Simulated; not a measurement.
# Si₂H₄ClF: geometry relaxation

The run: geometry relaxation of Si₂H₄ClF. Method and program: HF/3-21G, RHF.

The geometry comes from this level: PBE0-D4/def2-TZVP. Figures and captions count atoms from 1; the log counts them from 0 in places.

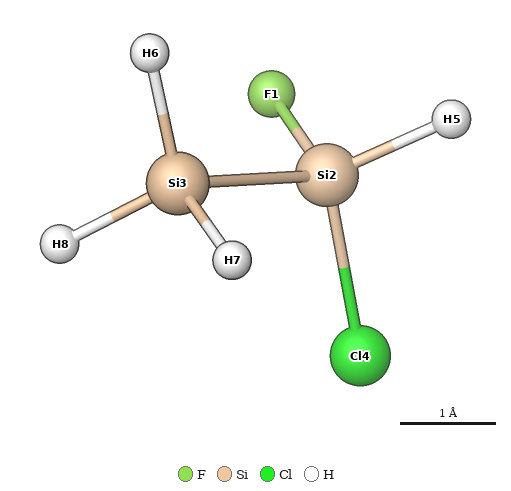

Figure 1. The input geometry (ball-and-stick view, seen at a tilt; atoms are numbered from 1 in the order of the input). Bond lengths as drawn: Cl–Si 2.05 Å, F–Si 1.60 Å, H–Si 1.48 to 1.49 Å and Si–Si 2.34 Å.

Results in brief

| quantity | value |
| --- | --- |
| outcome | converged |
| total energy | −1133.400655 hartree |
| basis functions | 56 |
| largest force | 0.001 eV/Å |
| SCF solution under orbital rotations | stable |
| HOMO | −11.54 eV |
| LUMO | 2.54 eV |
| dipole moment | 3.82 D |
| hardware | 1 thread of Intel Xeon (Sapphire Rapids), 16 GiB of memory available, shared host |
| wall time | 9.6 s |
| peak memory | 0.13 GiB |

Input
```yaml
crystal:
  periodic: [false, false, false]
  atoms:
    - {symbol: F, position_ang: [-1.329000, 1.796800, 0.161200]}
    - {symbol: Si, position_ang: [-0.382900, 0.812800, -0.667700]}
    - {symbol: Si, position_ang: [0.539000, -0.793000, 0.761300]}
    - {symbol: Cl, position_ang: [-1.534100, -0.130100, -2.075900]}
    - {symbol: H, position_ang: [0.596600, 1.655400, -1.392300]}
    - {symbol: H, position_ang: [1.355700, -0.131100, 1.812300]}
    - {symbol: H, position_ang: [1.403500, -1.693800, -0.044400]}
    - {symbol: H, position_ang: [-0.556600, -1.574100, 1.389600]}
basis:
  gaussian:
    orbitals: 3-21G.json
hamiltonian:
  xc: hf
relax:
  f_tol: 0.002
output: {orbitals: {seedname: orbitals}}
```

Run as:
```bash
dft run job.yaml --threads 1 --pin off --max-ram 3480MiB --events-out events.jsonl --progress --plain --runs-dir runs
```

Output
```
The last accepted step is kept in runs//last_step.txt (removed where the run ends without a failure and the disk answers)
Functional definition: HF
  name "HF"
  exchange = exact_x
  correlation = 0
650 factors; integrals over basis functions are off by at most 2.5e-4 eV
mean field evaluation 1: about -30839.3422 eV, gradient 2.5e1 eV
mean field evaluation 2: about -30839.5229 eV, gradient 2.6e1 eV
mean field evaluation 4: about -30841.2048 eV, gradient 1.6e0 eV
mean field evaluation 8: about -30841.2266 eV, gradient 1.1e-1 eV
mean field -30841.22665465 eV, -1133.3941746240 hartree, gradient 5.6e-5 eV, S^2 0.000000; 0 other end points of the search recorded, 0 dependent functions left out
the calculation of the forces begins
reference -30841.22665465 eV, -1133.3941746240 hartree; 29, 29 occupied and 27, 27 virtual orbitals, 650 factors
relax step   1: F+E_penalty+E_count = -30841.22665465 eV  Δ(F+E_penalty+E_count) = +0.000e0 eV  max|allowed force component| = 2.287e0 eV/Å  Δτ_max = 0.0000 Å  (33 SCF iters, accepted)
these checks for a lower state are left out or cut short: starts, cluster_reference, orbital_swaps, neighbouring_geometries, increment
650 factors; integrals over basis functions are off by at most 2.5e-4 eV
mean field evaluation 16: about -30841.3925 eV, gradient 2.4e-3 eV
mean field -30841.39247489 eV, -1133.4002684056 hartree, gradient 7.4e-6 eV, S^2 0.000000; 0 other end points of the search recorded, 0 dependent functions left out
the calculation of the forces begins
reference -30841.39247489 eV, -1133.4002684056 hartree; 29, 29 occupied and 27, 27 virtual orbitals, 650 factors
relax step   2: F+E_penalty+E_count = -30841.39247489 eV  Δ(F+E_penalty+E_count) = -1.658e-1 eV  max|allowed force component| = 5.974e-1 eV/Å  Δτ_max = 0.1007 Å  (35 SCF iters, accepted)
these checks for a lower state are left out or cut short: starts, cluster_reference, orbital_swaps, neighbouring_geometries, increment
650 factors; integrals over basis functions are off by at most 2.4e-4 eV
mean field -30841.39506554 eV, -1133.4003636103 hartree, gradient 8.0e-6 eV, S^2 0.000000; 0 other end points of the search recorded, 0 dependent functions left out
the calculation of the forces begins
reference -30841.39506554 eV, -1133.4003636103 hartree; 29, 29 occupied and 27, 27 virtual orbitals, 650 factors
relax step   3: F+E_penalty+E_count = -30841.39506554 eV  Δ(F+E_penalty+E_count) = -2.591e-3 eV  max|allowed force component| = 1.965e-1 eV/Å  Δτ_max = 0.0433 Å  (36 SCF iters, accepted)
these checks for a lower state are left out or cut short: starts, cluster_reference, orbital_swaps, neighbouring_geometries, increment
650 factors; integrals over basis functions are off by at most 2.4e-4 eV
mean field evaluation 32: about -30841.1436 eV, gradient 1.2e-2 eV
mean field -30841.40228098 eV, -1133.4006287728 hartree, gradient 7.9e-6 eV, S^2 0.000000; 0 other end points of the search recorded, 0 dependent functions left out
the calculation of the forces begins
reference -30841.40228098 eV, -1133.4006287728 hartree; 29, 29 occupied and 27, 27 virtual orbitals, 650 factors
relax step   4: F+E_penalty+E_count = -30841.40228098 eV  Δ(F+E_penalty+E_count) = -7.215e-3 eV  max|allowed force component| = 4.457e-2 eV/Å  Δτ_max = 0.0274 Å  (35 SCF iters, accepted)
these checks for a lower state are left out or cut short: starts, cluster_reference, orbital_swaps, neighbouring_geometries, increment
650 factors; integrals over basis functions are off by at most 2.5e-4 eV
mean field -30841.40278548 eV, -1133.4006473128 hartree, gradient 8.0e-6 eV, S^2 0.000000; 0 other end points of the search recorded, 0 dependent functions left out
the calculation of the forces begins
reference -30841.40278548 eV, -1133.4006473128 hartree; 29, 29 occupied and 27, 27 virtual orbitals, 650 factors
relax step   5: F+E_penalty+E_count = -30841.40278548 eV  Δ(F+E_penalty+E_count) = -5.045e-4 eV  max|allowed force component| = 7.020e-2 eV/Å  Δτ_max = 0.0176 Å  (36 SCF iters, accepted)
these checks for a lower state are left out or cut short: starts, cluster_reference, orbital_swaps, neighbouring_geometries, increment
650 factors; integrals over basis functions are off by at most 2.5e-4 eV
mean field -30841.40293330 eV, -1133.4006527451 hartree, gradient 8.0e-6 eV, S^2 0.000000; 0 other end points of the search recorded, 0 dependent functions left out
the calculation of the forces begins
reference -30841.40293330 eV, -1133.4006527451 hartree; 29, 29 occupied and 27, 27 virtual orbitals, 650 factors
relax step   6: F+E_penalty+E_count = -30841.40293330 eV  Δ(F+E_penalty+E_count) = -1.478e-4 eV  max|allowed force component| = 1.763e-2 eV/Å  Δτ_max = 0.0097 Å  (36 SCF iters, accepted)
these checks for a lower state are left out or cut short: starts, cluster_reference, orbital_swaps, neighbouring_geometries, increment
650 factors; integrals over basis functions are off by at most 2.5e-4 eV
mean field evaluation 64: about -30841.4030 eV, gradient 2.2e-4 eV
mean field -30841.40298553 eV, -1133.4006546644 hartree, gradient 8.0e-6 eV, S^2 0.000000; 0 other end points of the search recorded, 0 dependent functions left out
the calculation of the forces begins
reference -30841.40298553 eV, -1133.4006546644 hartree; 29, 29 occupied and 27, 27 virtual orbitals, 650 factors
relax step   7: F+E_penalty+E_count = -30841.40298553 eV  Δ(F+E_penalty+E_count) = -5.223e-5 eV  max|allowed force component| = 9.186e-3 eV/Å  Δτ_max = 0.0037 Å  (37 SCF iters, accepted)
these checks for a lower state are left out or cut short: starts, cluster_reference, orbital_swaps, neighbouring_geometries, increment
650 factors; integrals over basis functions are off by at most 2.5e-4 eV
mean field -30841.40299490 eV, -1133.4006550088 hartree, gradient 8.0e-6 eV, S^2 0.000000; 0 other end points of the search recorded, 0 dependent functions left out
the calculation of the forces begins
reference -30841.40299490 eV, -1133.4006550088 hartree; 29, 29 occupied and 27, 27 virtual orbitals, 650 factors
relax step   8: F+E_penalty+E_count = -30841.40299490 eV  Δ(F+E_penalty+E_count) = -9.371e-6 eV  max|allowed force component| = 1.306e-3 eV/Å  Δτ_max = 0.0029 Å  (37 SCF iters, accepted)
650 factors; integrals over basis functions are off by at most 2.5e-4 eV
mean field evaluation 96: about -30841.4030 eV, gradient 6.3e-5 eV
```

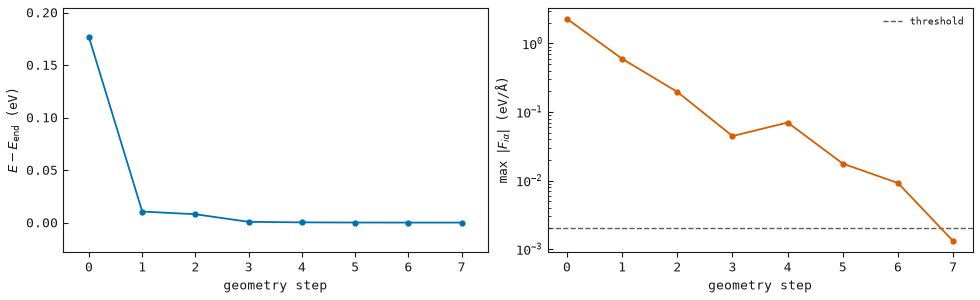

Figure 2. Progress of the relaxation, step by step (the first geometry is step 0 here and step 1 in the log).

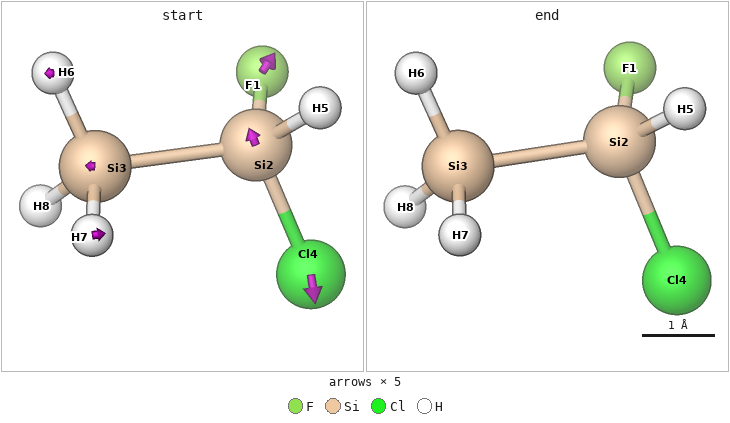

Figure 3. Before (left) and after (right) the relaxation, at one scale (ball-and-stick view, seen at a tilt). The pink arrows give the displacements, magnified 5 times. Cl4 moves most after the best rigid fit: 0.085 Å. Largest moves by element: Cl 0.085 Å, F 0.072 Å, Si 0.053 Å, H 0.039 Å. Among the contacts that change: Si2–Cl4 2.049 → 2.181 Å, F1–Si2 1.597 → 1.632 Å, Si2–Si3 2.339 → 2.352 Å, Si2–H5 1.481 → 1.470 Å. Among the angles that change: F1–Si2–Si3 109.8° → 112.3°, Cl4–Si2–H5 107.3° → 104.9°, Si2–Si3–H7 108.3° → 106.2°. The energy falls by 0.176 eV in 7 geometry steps. Largest force component: 2.3 eV/Å at the start, 0.0013 eV/Å at the end. (Atoms are counted from 1 in the order of the input.)

```
mean field -30841.40299490 eV, -1133.4006550088 hartree, gradient 8.0e-6 eV, S^2 0.000000; 1 other end points of the search recorded, 0 dependent functions left out
the calculation of the forces begins
reference -30841.40299490 eV, -1133.4006550088 hartree; 29, 29 occupied and 27, 27 virtual orbitals, 650 factors
Total energy: -30841.40299490 eV, -1133.4006550088 hartree
Atom 0 at    -1.348556     1.865114     0.169501 Å, force    -0.000719     0.000025     0.000578 eV/Å
Atom 1 at    -0.360187     0.839568    -0.627743 Å, force     0.000267     0.001023     0.000966 eV/Å
Atom 2 at     0.546136    -0.808304     0.785363 Å, force    -0.000262    -0.000366    -0.000235 eV/Å
Atom 3 at    -1.557511    -0.190471    -2.131085 Å, force     0.000080    -0.000128    -0.000259 eV/Å
Atom 4 at     0.602512     1.641390    -1.396542 Å, force     0.000517    -0.000469    -0.001306 eV/Å
Atom 5 at     1.369434    -0.147893     1.827924 Å, force    -0.000690    -0.000531    -0.000145 eV/Å
Atom 6 at     1.396827    -1.666347    -0.071869 Å, force    -0.000491     0.000227     0.000640 eV/Å
Atom 7 at    -0.556456    -1.590157     1.388550 Å, force     0.001298     0.000218    -0.000238 eV/Å
Dipole moment:     0.676310    -0.050661     0.415885 e Å
```

Trajectory as extended XYZ (Å, eV, eV/Å), 8 frames, from step=1 to step=8
```
8
Properties=species:S:1:pos:R:3:forces:R:3 step=1 energy=-30841.22665
F    -1.3290    1.7968    0.1612   -0.9817   1.0232   0.8556
Si   -0.3829    0.8128   -0.6677    2.2869   0.3279   0.6906
Si    0.5390   -0.7930    0.7613    0.1393  -0.2254   0.1818
Cl   -1.5341   -0.1301   -2.0759   -1.2821  -1.0691  -1.6617
H     0.5966    1.6554   -1.3923   -0.1073  -0.1740   0.0418
H     1.3557   -0.1311    1.8123   -0.0221   0.0320  -0.0536
H     1.4035   -1.6938   -0.0444   -0.0430   0.0552  -0.0106
H    -0.5566   -1.5741    1.3896    0.0100   0.0303  -0.0438
8
Properties=species:S:1:pos:R:3:forces:R:3 step=2 energy=-30841.39248
F    -1.3368    1.8446    0.1739   -0.4432   0.3755   0.3233
Si   -0.3791    0.8244   -0.6351    0.5974  -0.2437  -0.3156
Si    0.5542   -0.8053    0.7809   -0.1075  -0.1258   0.0076
Cl   -1.5816   -0.1593   -2.1598    0.0112  -0.0145   0.0245
H     0.6088    1.6317   -1.3739   -0.0759  -0.0614  -0.0335
H     1.3679   -0.1226    1.8187   -0.0168  -0.0058  -0.0295
H     1.4101   -1.6868   -0.0518   -0.0246   0.0656   0.0070
H    -0.5513   -1.5838    1.3912    0.0596   0.0101   0.0162
8
Properties=species:S:1:pos:R:3:forces:R:3 step=3 energy=-30841.39507
F    -1.3530    1.8508    0.1670   -0.0186   0.1255   0.1072
Si   -0.3458    0.8441   -0.6238   -0.1351  -0.1488  -0.1965
Si    0.5352   -0.8217    0.7865    0.1053   0.0612   0.0188
Cl   -1.5497   -0.1664   -2.1408    0.0176  -0.0311  -0.0121
H     0.6007    1.6553   -1.4072    0.0262  -0.0339   0.1043
H     1.3597   -0.1276    1.8066    0.0298  -0.0561   0.0338
H     1.3898   -1.6801   -0.0678   -0.0085   0.0115   0.0153
H    -0.5446   -1.6115    1.4237   -0.0167   0.0716  -0.0708
8
Properties=species:S:1:pos:R:3:forces:R:3 step=4 energy=-30841.40228
F    -1.3435    1.8539    0.1808   -0.0430   0.0321   0.0027
Si   -0.3630    0.8346   -0.6318    0.0446  -0.0314  -0.0254
Si    0.5428   -0.8122    0.7833    0.0121   0.0095   0.0064
Cl   -1.5599   -0.1744   -2.1502    0.0014   0.0064   0.0201
H     0.6042    1.6403   -1.3928   -0.0149  -0.0134   0.0126
H     1.3644   -0.1311    1.8148    0.0030  -0.0165   0.0024
H     1.3984   -1.6750   -0.0643   -0.0052   0.0013   0.0004
H    -0.5512   -1.5933    1.4044    0.0020   0.0121  -0.0191
8
Properties=species:S:1:pos:R:3:forces:R:3 step=5 energy=-30841.40278
F    -1.3484    1.8616    0.1711    0.0026  -0.0196   0.0013
Si   -0.3600    0.8354   -0.6263   -0.0261   0.0702  -0.0423
Si    0.5459   -0.8087    0.7852    0.0063  -0.0172   0.0171
Cl   -1.5557   -0.1861   -2.1377    0.0048  -0.0054   0.0152
H     0.6008    1.6414   -1.3939    0.0074  -0.0144   0.0064
H     1.3707   -0.1447    1.8241    0.0022  -0.0013   0.0021
H     1.3948   -1.6684   -0.0715    0.0034  -0.0062  -0.0009
H    -0.5559   -1.5875    1.3931   -0.0006  -0.0060   0.0011
8
Properties=species:S:1:pos:R:3:forces:R:3 step=6 energy=-30841.40293
F    -1.3498    1.8632    0.1700    0.0072  -0.0106  -0.0078
Si   -0.3594    0.8394   -0.6279   -0.0167   0.0176   0.0050
Si    0.5455   -0.8083    0.7838    0.0063  -0.0027   0.0117
Cl   -1.5553   -0.1932   -2.1310    0.0046   0.0079  -0.0022
H     0.6036    1.6449   -1.3929   -0.0046  -0.0078  -0.0072
H     1.3704   -0.1466    1.8241    0.0032  -0.0024   0.0037
H     1.3940   -1.6690   -0.0724    0.0021  -0.0010  -0.0027
H    -0.5569   -1.5876    1.3903   -0.0022  -0.0009  -0.0005
8
Properties=species:S:1:pos:R:3:forces:R:3 step=7 energy=-30841.40299
F    -1.3505    1.8650    0.1684    0.0018  -0.0044   0.0002
Si   -0.3608    0.8397   -0.6277   -0.0034   0.0008   0.0092
Si    0.5459   -0.8084    0.7853    0.0016  -0.0012   0.0023
Cl   -1.5558   -0.1899   -2.1328   -0.0019  -0.0020  -0.0023
H     0.6024    1.6422   -1.3947    0.0056   0.0025  -0.0055
H     1.3714   -0.1482    1.8264   -0.0020  -0.0001  -0.0018
H     1.3951   -1.6678   -0.0722   -0.0022   0.0025   0.0003
H    -0.5557   -1.5896    1.3913    0.0005   0.0019  -0.0023
8
Properties=species:S:1:pos:R:3:forces:R:3 step=8 energy=-30841.40300
F    -1.3486    1.8651    0.1695   -0.0007   0.0000   0.0006
Si   -0.3602    0.8396   -0.6277    0.0003   0.0010   0.0010
Si    0.5461   -0.8083    0.7854   -0.0003  -0.0004  -0.0002
Cl   -1.5575   -0.1905   -2.1311    0.0001  -0.0001  -0.0003
H     0.6025    1.6414   -1.3965    0.0005  -0.0005  -0.0013
H     1.3694   -0.1479    1.8279   -0.0007  -0.0005  -0.0001
H     1.3968   -1.6663   -0.0719   -0.0005   0.0002   0.0006
H    -0.5565   -1.5902    1.3885    0.0013   0.0002  -0.0002
```

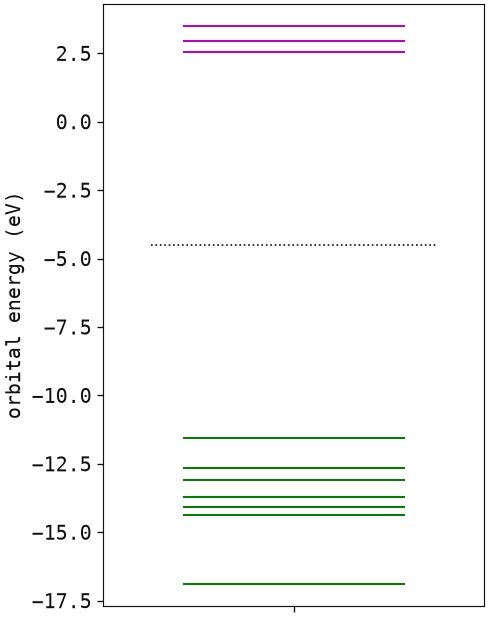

Figure 4. Orbital energies near the frontier; the dotted line parts filled from empty levels, and levels within 0.02 eV of each other stand side by side. Highest filled −11.54 eV, lowest empty 2.54 eV, 14.08 eV apart.
